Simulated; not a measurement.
# LiBr (model cell, started as zinc blende): phonons and vibrational spectra

Wanted: phonon frequencies of LiBr (model cell, started as zinc blende) and what follows from them.

Main program and level: unnamed code; DFT PBEsol, scalar-relativistic, plane waves, PAW.

The structure was built from a prototype and need not be the compound's stable phase.

### Step 1. Set-up

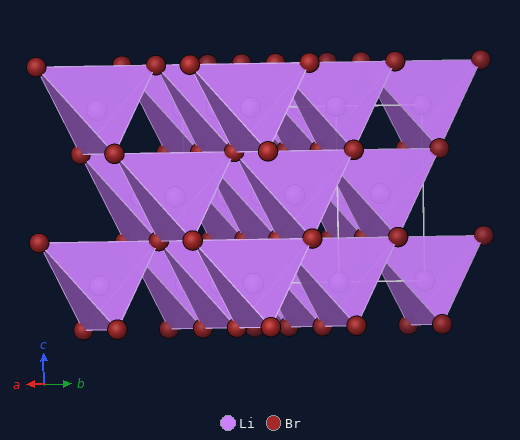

The starting structure, seen slightly off an axis (lithium purple, bromine red). 2×1×1 cells are drawn. This picture shows the conventional cell, with its axes. Some periodic images of atoms are drawn too.

### Step 2. Relaxation

The cell and atoms are relaxed, since residual forces and stress would shift the frequencies.

input.yaml reads:

```yaml
crystal:
  lattice:
    - [0.0, 2.95234, 2.95234]
    - [2.95234, 0.0, 2.95234]
    - [2.95234, 2.95234, 0.0]
  atoms:
    - { symbol: Li, position: [0.0, 0.0, 0.0] }
    - { symbol: Br, position: [0.25, 0.25, 0.25] }
kpoints:
  mp_grid: { grid: [6, 6, 6] }
hamiltonian:
  xc: pbesol
scf:
  occupations: { method: gaussian, width: 0.02 }
output:
  forces: true
  stress: true
  eigenvalues: true
relax:
  adjacent_minimum: "off"
  f_tol: 0.005
  max_steps: 80
  cell: { stress_tol: 0.05 }
```

Started as:

```bash
dft run input.yaml --threads 4 --pin off --max-ram 7168MiB --backend cpu --events-out ev --progress --plain --runs-dir out
```

Numbers of over 12 decimals in the logs are rounded to 6 here.

Output:

```text
Engine: dft, aarch64-unknown-linux-gnu
Pseudopotentials: kind: paw
Pseudopotential: Li, paw, valence charge 3, recommended cutoff 420 eV (normal), Li.paw
Pseudopotential: Br, paw, valence charge 7, recommended cutoff 420 eV (normal), Br.paw
Functional definition: PBEsol
  exchange = pbesol_x
  correlation = pbesol_c
Crystal: 2 atoms, lattice volume = 51.467 Å³
Basis set: ecut = 420 eV, 965 PW (Γ), exchange–correlation on 60×60×60 points (8 copies of the dense FFT grid, shifted against one another)
Bands: 9, of which v1, the nominal top of the filled ones, is band 5 counted from 1 (4 counted from 0)
Symmetry: 24 space group operations
Space group: F-43m (ITA 216), of the structure as read, at distance tolerance 3.7e-5 Å
k-points: 16 of 216 (time reversal used)
Non-local potential: Li, projectors of the file, l = 0: 3, l = 1: 2, l = 2: 1
Non-local potential: Br, projectors of the file, l = 0: 2, l = 1: 2, l = 2: 2
PAW form: soft (Blöchl's): semilocal exchange-correlation on the pseudo side does not see the compensation charge
PAW frozen core: Br, regenerated for the run's functional, and the local potential with it (the file was generated under x = pbe(κ = 0.804, μ = 0.219515), c = pbe(β = 0.066725))
PAW one-centre angular grid: Li, 110 points (default); XC on 64 Gauss nodes
PAW one-centre angular grid: Br, 110 points (default); XC on 64 Gauss nodes
Initial density: superposition of atomic densities (neutral atoms: chi_scale 0, normalization atom), corrected by the library's trained network
Initial wavefunctions: pseudopotential atomic-orbital guess
Functional: x = pbesol(κ = 0.804, μ = 0.123457), c = pbesol(β = 0.046)
SCF iter   1: F=—  HF=-2942.545079 eV  |F-HF|=—  |Δ(HF+E_count)|=         —  Δρ=1.52e-3  dr2=1.26e-3  ethr=1.77e-3  ⟨swp⟩=7.4  Hψ=1113  notcnv=0
preconditioner: auto → none  [insulator: Δε(μ)=4.738 eV  Ē_g=12.577 eV  σ=0.020 eV  W_gap=1.00  n_scr=8 (ndim 8)  ℏωp=14.6 eV  f_vac=0.032  D(μ)=0.00/eV (n_scr^D=0)  ε∞_Penn≈2.4]
SCF iter   2: F=—  HF=-2942.544603 eV  |F-HF|=—  |Δ(HF+E_count)|=   4.76e-4  Δρ=6.51e-4  dr2=1.44e-4  ethr=1.26e-5  ⟨swp⟩=2.1  Hψ=415  notcnv=0
SCF iter   3: F=—  HF=-2942.544572 eV  |F-HF|=—  |Δ(HF+E_count)|=   3.06e-5  Δρ=1.17e-4  dr2=1.20e-5  ethr=1.44e-6  ⟨swp⟩=2.0  Hψ=271  notcnv=0
SCF iter   4: F=—  HF=-2942.544570 eV  |F-HF|=—  |Δ(HF+E_count)|=   2.77e-6  Δρ=3.60e-5  dr2=4.62e-7  ethr=1.20e-7  ⟨swp⟩=2.1  Hψ=193  notcnv=0
iter 5 did not close the SCF: its close was put off for the readings that it lacked (scf_convergence_deferred on its scf_iter line)
SCF iter   5: F=-2942.544570 eV  HF=-2942.544570 eV  |F-HF|=2.72e-9  |Δ(HF+E_count)|=   5.61e-7  Δρ=3.09e-6  dr2=2.15e-9  ethr=4.62e-9  ⟨swp⟩=2.6  Hψ=225  notcnv=0
SCF iter   6: F=-2942.544570 eV  HF=-2942.544570 eV  |F-HF|=5.79e-10  |Δ(HF+E_count)|=   2.66e-9  Δρ=9.43e-7  dr2=2.15e-10  ethr=2.15e-11  ⟨swp⟩=1.6  Hψ=453  notcnv=0
SCF 1 converged in 6 iterations: F = -2942.544570 eV  dr2 = 2.15e-10
  greatest PAW one-centre occupation: 1.000 electrons in one spin orbital (limit 2), on the Li atom at site 0 (counted from 0), in its partial waves of l = 0
relax step   1: F+E_penalty+E_count = -2942.54457022 eV  Δ(F+E_penalty+E_count) = +0.000e0 eV  max|allowed force component| = 4.626e-18 eV/Å  Δτ_max = 0.0000 Å  P = -0.935 GPa  Ω = 51.467 Å³  (6 SCF iters, dr2 threshold 1.00e-7 eV, accepted)
Crystal: 2 atoms, lattice volume = 49.819 Å³
Basis set: ecut = 420 eV, 941 PW (Γ), exchange–correlation on 60×60×60 points (8 copies of the dense FFT grid, shifted against one another)
Initial density: handed on by an earlier stage of this run
Initial wavefunctions: those handed on with the density
iter 1 solved again at ethr=5.57e-6 eV; its pass at ethr=3.10e-3 eV (dr2=5.57e-4 eV) is discarded
SCF iter   1: F=—  HF=-2942.551579 eV  |F-HF|=—  |Δ(HF+E_count)|=         —  Δρ=7.74e-4  dr2=5.65e-4  ethr=5.57e-6  ⟨swp⟩=2.4  Hψ=1328  notcnv=0
preconditioner: auto → none  [insulator: Δε(μ)=4.795 eV  Ē_g=12.703 eV  σ=0.020 eV  W_gap=1.00  n_scr=8 (ndim 8)  ℏωp=14.9 eV  f_vac=0.018  D(μ)=0.00/eV (n_scr^D=0)  ε∞_Penn≈2.4]
SCF iter   2: F=—  HF=-2942.551412 eV  |F-HF|=—  |Δ(HF+E_count)|=   1.67e-4  Δρ=3.20e-4  dr2=9.85e-5  ethr=5.57e-6  ⟨swp⟩=2.4  Hψ=192  notcnv=0
SCF iter   3: F=—  HF=-2942.551385 eV  |F-HF|=—  |Δ(HF+E_count)|=   2.71e-5  Δρ=7.08e-5  dr2=3.33e-6  ethr=9.85e-7  ⟨swp⟩=2.5  Hψ=217  notcnv=0
SCF iter   4: F=-2942.551385 eV  HF=-2942.551385 eV  |F-HF|=2.05e-7  |Δ(HF+E_count)|=   2.11e-9  Δρ=1.85e-5  dr2=1.50e-7  ethr=2.00e-9  ⟨swp⟩=5.0  Hψ=858  notcnv=0
SCF 2 converged in 4 iterations: F = -2942.551385 eV  dr2 = 1.50e-7
relax step   2: F+E_penalty+E_count = -2942.55138549 eV  Δ(F+E_penalty+E_count) = -6.815e-3 eV  max|allowed force component| = 1.041e-17 eV/Å  Δτ_max = 0.0000 Å  P = -0.352 GPa  Ω = 49.819 Å³  energy of the carried Pulay correction = +1.097e-4 eV  (4 SCF iters, dr2 threshold 2.00e-7 eV, accepted)
Crystal: 2 atoms, lattice volume = 48.875 Å³
iter 1 solved again at ethr=1.81e-6 eV; its pass at ethr=3.10e-3 eV (dr2=1.81e-4 eV) is discarded
SCF iter   1: F=—  HF=-2942.552477 eV  |F-HF|=—  |Δ(HF+E_count)|=         —  Δρ=4.57e-4  dr2=1.94e-4  ethr=1.81e-6  ⟨swp⟩=3.0  Hψ=1319  notcnv=0
preconditioner: auto → none  [insulator: Δε(μ)=4.849 eV  Ē_g=12.788 eV  σ=0.020 eV  W_gap=1.00  n_scr=8 (ndim 8)  ℏωp=15.0 eV  f_vac=0.018  D(μ)=0.00/eV (n_scr^D=0)  ε∞_Penn≈2.4]
SCF iter   2: F=—  HF=-2942.552414 eV  |F-HF|=—  |Δ(HF+E_count)|=   6.24e-5  Δρ=1.93e-4  dr2=3.55e-5  ethr=1.81e-6  ⟨swp⟩=1.1  Hψ=150  notcnv=0
SCF iter   3: F=—  HF=-2942.552410 eV  |F-HF|=—  |Δ(HF+E_count)|=   3.73e-6  Δρ=3.99e-5  dr2=8.76e-7  ethr=3.55e-7  ⟨swp⟩=2.7  Hψ=219  notcnv=0
SCF iter   4: F=-2942.552411 eV  HF=-2942.552411 eV  |F-HF|=7.21e-8  |Δ(HF+E_count)|=   9.74e-8  Δρ=1.16e-5  dr2=5.78e-8  ethr=2.00e-9  ⟨swp⟩=7.0  Hψ=817  notcnv=0
SCF 3 converged in 4 iterations: F = -2942.552411 eV  dr2 = 5.78e-8
relax step   3: F+E_penalty+E_count = -2942.55241062 eV  Δ(F+E_penalty+E_count) = -1.025e-3 eV  max|allowed force component| = 1.850e-17 eV/Å  Δτ_max = 0.0000 Å  P = +0.032 GPa  Ω = 48.875 Å³  energy of the carried Pulay correction = +1.741e-4 eV  (4 SCF iters, dr2 threshold 2.00e-7 eV, accepted)
Initial wavefunctions: pseudopotential atomic-orbital guess (no wavefunctions were taken with the density)
iter 1 solved again at ethr=3.17e-6 eV; its pass at ethr=3.10e-3 eV (dr2=3.17e-4 eV) is discarded
SCF iter   1: F=—  HF=-2942.552225 eV  |F-HF|=—  |Δ(HF+E_count)|=         —  Δρ=3.16e-5  dr2=1.29e-7  ethr=3.17e-6  ⟨swp⟩=2.4  Hψ=1489  notcnv=0
eigensolver tolerance schedule: the retry pair's looser diagonalisation over-reported the residual by 2463.11 of it (diagonalisation noise at an unbounded share of the residual, at the tolerance the schedule requests for it); recorded, not acted on — ethr = c·dr2/N_el stays at c = 1.0e-1
preconditioner: auto → none  [insulator: Δε(μ)=4.859 eV  Ē_g=12.795 eV  σ=0.020 eV  W_gap=1.00  n_scr=8 (ndim 8)  ℏωp=15.0 eV  f_vac=0.019  D(μ)=0.00/eV (n_scr^D=0)  ε∞_Penn≈2.4]
SCF iter   2: F=—  HF=-2942.552218 eV  |F-HF|=—  |Δ(HF+E_count)|=   7.13e-6  Δρ=1.56e-5  dr2=2.54e-8  ethr=1.29e-9  ⟨swp⟩=3.1  Hψ=284  notcnv=0
SCF iter   3: F=—  HF=-2942.552218 eV  |F-HF|=—  |Δ(HF+E_count)|=   1.07e-7  Δρ=3.04e-6  dr2=2.83e-9  ethr=2.54e-10  ⟨swp⟩=2.2  Hψ=202  notcnv=0
SCF iter   4: F=—  HF=-2942.552218 eV  |F-HF|=—  |Δ(HF+E_count)|=   4.83e-9  Δρ=4.63e-7  dr2=9.06e-11  ethr=2.83e-11  ⟨swp⟩=2.3  Hψ=202  notcnv=0
SCF iter   5: F=-2942.552218 eV  HF=-2942.552218 eV  |F-HF|=2.73e-12  |Δ(HF+E_count)|=  6.50e-11  Δρ=9.67e-8  dr2=4.43e-12  ethr=1.00e-12  ⟨swp⟩=6.1  Hψ=597  notcnv=0
SCF 4 converged in 5 iterations: F = -2942.552218 eV  dr2 = 4.43e-12
relax step   4: F+E_penalty+E_count = -2942.55221826 eV  Δ(F+E_penalty+E_count) = +1.924e-4 eV  max|allowed force component| = 1.041e-17 eV/Å  Δτ_max = 0.0000 Å  P = +0.034 GPa  Ω = 48.875 Å³  stress off target by 3.41e-2 GPa  SCF on the basis re-selected at this cell (its energy is not comparable with the rows above)  (5 SCF iters)
basis re-selected at this cell: Δ(F+E_penalty+E_count) = +1.924e-4 eV, ΔP = +0.002 GPa vs the last step (what re-selecting the basis moved, of the pressure what is left beyond the Pulay correction that the steps carried, after the strain that the cell walked since its last selection, with what the two solves' SCF thresholds leave and, on support functions, any second-order correction that the steps lacked; it is no m [...]
SCF converged after 5 iterations
Free energy (F): -2942.552218 eV
Harris-Foulkes:  -2942.552218 eV  (|F-HF|=2.73e-12)
Internal energy: -2942.552218 eV  (E = F + TS)
E sigma→0 (E₀):  -2942.552218 eV
Fermi energy:    2.703805 eV
--- Per-component energies (eV) ---
  E_band       = -114.436262
  E_kinetic    = 155.973140
  E_local      = -372.401600  (includes V_loc(G=0)·N_el)
  E_nonlocal   = 37.571719
  E_hartree    = 103.081569
  E_xc         = -272.791878
  E_vxc        = -118.398076  (∫ρ·V_xc dr)
  E_paw        = -2222.411991  (= ΣΔE_a)
  E_vpaw       = -23.344583  (= ΣTr[D̂ρ^β])
  E_aug_tail   = 0.000027  (compensation charges beyond the density's cutoff)
  E_ewald      = -371.665475
  E_core_change = 0.092270  (= ΣΔE_core)
  E_smearing   = -0.000000  (= −TS)
  E_closure    = 0.000000  (closes the sum)
  Σ components = -2942.552218   (vs F -2942.552218, Δ=0.00e0)
--- Forces (eV/Å), atoms counted from 1 ---
  atom   1  Li     0.00000000    -0.00000000    -0.00000000
  atom   2  Br    -0.00000000    -0.00000000    -0.00000000
  max |Σ_I F_I| component: 1.36e-16 eV/Å
--- Stress (GPa, compression-positive) ---
        0.034094      -0.000000      -0.000000
       -0.000000       0.034094      -0.000000
       -0.000000       0.000000       0.034094
  P = ⅓ Tr σ = 0.0341 GPa (0.341 kbar)
--- Band table (eV; the first three rows and the last of 16) ---
  k-point 0: bands = ["-42.7012", "-12.6360", "0.2740", "0.2740", "0.2740", "5.1336", "9.0310", "9.0310", "9.0310"]
  k-point 1: bands = ["-42.7010", "-12.5734", "-0.4294", "0.1864", "0.1864", "5.8747", "9.2438", "9.2972", "9.2972"]
  k-point 2: bands = ["-42.7007", "-12.4419", "-1.4860", "0.0245", "0.0245", "6.8971", "9.3696", "9.3696", "9.7444"]
  k-point 15: bands = ["-42.7002", "-12.2879", "-1.3729", "-0.8867", "-0.7699", "6.8095", "9.2272", "10.4233", "11.4055"]
--- Relaxed structure (3 steps of the walk, 3 accepted, 1 SCFs on fresh bases) ---
  F+E_penalty+E_count = -2942.55221826 eV   max|allowed force component| = 1.041e-17 eV/Å   (the final SCF, on the basis selected at the relaxed cell)
  cell:  # Å, volume = 48.8752 Å³
    - [0, 2.901925, 2.901925]
    - [2.901925, 0, 2.901925]
    - [2.901925, 2.901925, 0]
  atoms:
    - { symbol: Li, position: [0, 0, 0] }
    - { symbol: Br, position: [0.25, 0.25, 0.25] }
```

The job ended after 1.3 s (4 threads of Arm Neoverse V2, shared host; peak memory 0.15 GiB).

The steps of the relaxation:

| step | energy less that of the first step (eV) | largest force component (eV/Å) | pressure (GPa) | volume (Å³) |
| --- | --- | --- | --- | --- |
| 1 | 0.0000 | 0.0000 | -0.93 | 51.47 |
| 2 | -0.0068 | 0.0000 | -0.35 | 49.82 |
| 3 | -0.0078 | 0.0000 | 0.03 | 48.88 |
| 4* | -0.0076 | 0.0000 | 0.03 | 48.88 |

Relaxation steps marked * repeat the geometry before them on a plane-wave basis chosen anew for their cell, so energy and pressure can jump there.

The run keeps the 24 symmetry operations that it works with, so distortions that break them were not tested.

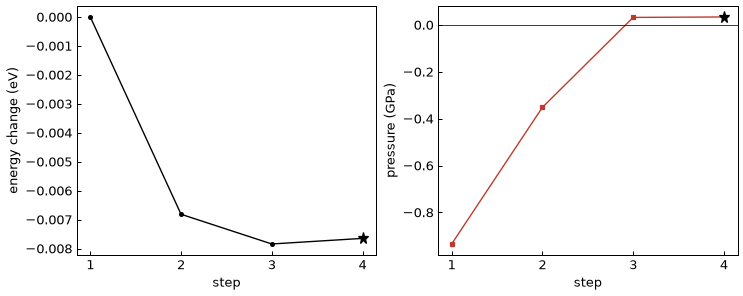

Energy and pressure along the relaxation. Stars mark steps on a basis chosen anew.

| conventional cell, symmetrised | before | after | change |
| --- | --- | --- | --- |
| a (Å) | 5.905 | 5.804 | -1.7 % |
| b (Å) | 5.905 | 5.804 | -1.7 % |
| c (Å) | 5.905 | 5.804 | -1.7 % |
| volume (Å³/atom) | 25.73 | 24.44 | -5.0 % |

The relaxed structure:

```
Li Br
1.0
     0.00000    2.90193    2.90193
     2.90193    0.00000    2.90193
     2.90193    2.90193    0.00000
Li Br
1 1
Direct
  0.00000 0.00000 0.00000
  0.25000 0.25000 0.25000
```

Numbers from this step:

```
pressure           : 0.03409 GPa
gap on the k-mesh  : 4.860 eV
volume per atom    : 24.44 Å³
direct gap on mesh : 4.860 eV
```

In this step the volume went from 25.73 to 24.44 Å³/atom.

### Step 3. Relaxing to small forces for the phonons

Phonons need a cell at rest on their own settings, so the relaxation is repeated with tight tolerances on forces and stress, using the mesh and the filling of the phonon run that follows.

input.yaml reads:

```yaml
crystal:
  lattice:
    - [0.0, 2.9019250848, 2.9019250848]
    - [2.9019250848, 0.0, 2.9019250848]
    - [2.9019250848, 2.9019250848, 0.0]
  atoms:
    - { symbol: Li, position: [0.0, 0.0, 0.0] }
    - { symbol: Br, position: [0.25, 0.25, 0.25] }
kpoints:
  mp_grid: { grid: [8, 8, 8] }
hamiltonian:
  xc: pbesol
scf:
  occupations: { method: fixed }
output:
  forces: true
  stress: true
  eigenvalues: true
relax:
  adjacent_minimum: "off"
  f_tol: 0.001
  max_steps: 60
  cell: { stress_tol: 0.01 }
```

Output:

```text
[...]
Crystal: 2 atoms, lattice volume = 48.875 Å³
Basis set: ecut = 420 eV, 941 PW (Γ), exchange–correlation on 60×60×60 points (8 copies of the dense FFT grid, shifted against one another)
Bands: 9, of which v1, the nominal top of the filled ones, is band 5 counted from 1 (4 counted from 0)
Symmetry: 24 space group operations
[...]
k-points: 29 of 512 (time reversal used)
[...]
-0.000000      -0.000000      -0.000053
  P = ⅓ Tr σ = -0.0001 GPa (-0.001 kbar)
--- Band table (eV; the first three rows and the last of 29) ---
[...]
--- Relaxed structure (3 steps of the walk, 3 accepted, 1 SCFs on fresh bases) ---
[...]
cell:  # Å, volume = 48.9536 Å³
    - [0, 2.903475, 2.903475]
    - [2.903475, 0, 2.903475]
    - [2.903475, 2.903475, 0]
  atoms:
    - { symbol: Li, position: [0, 0, 0] }
    - { symbol: Br, position: [0.25, 0.25, 0.25] }
[key lines of the parts left out:]
SCF converged after 6 iterations
Free energy (F): -2942.552273 eV
Fermi energy:    0.262635 eV
```

It took 1.8 s on 4 threads; peak memory 0.16 GiB; 6 s of CPU time.

Little changed from the start: no atom moved by 0.005 Å and no cell edge by 0.1 %.

Numbers from this step:

| Property | Result |
| --- | --- |
| pressure | -5.34e-5 GPa |
| gap on the k-mesh | 4.856 eV |
| volume per atom | 24.48 Å³ |
| direct gap on mesh | 4.856 eV |

The forces vanish by symmetry and the pressure is 0.000 GPa, within the tolerances set. The cell now holds 24.48 Å³/atom.

[end of part 1 of 3]

[Logs are printed without paths, hosts, clocks, repeated set-up lines and the standing remarks that a program may print on its own settings, such as how far it seeks lower states.]

[Hosts, paths, dates, database ids (printed as entryN), source tags and the programs' standing remarks are cut or masked in the printed files.]
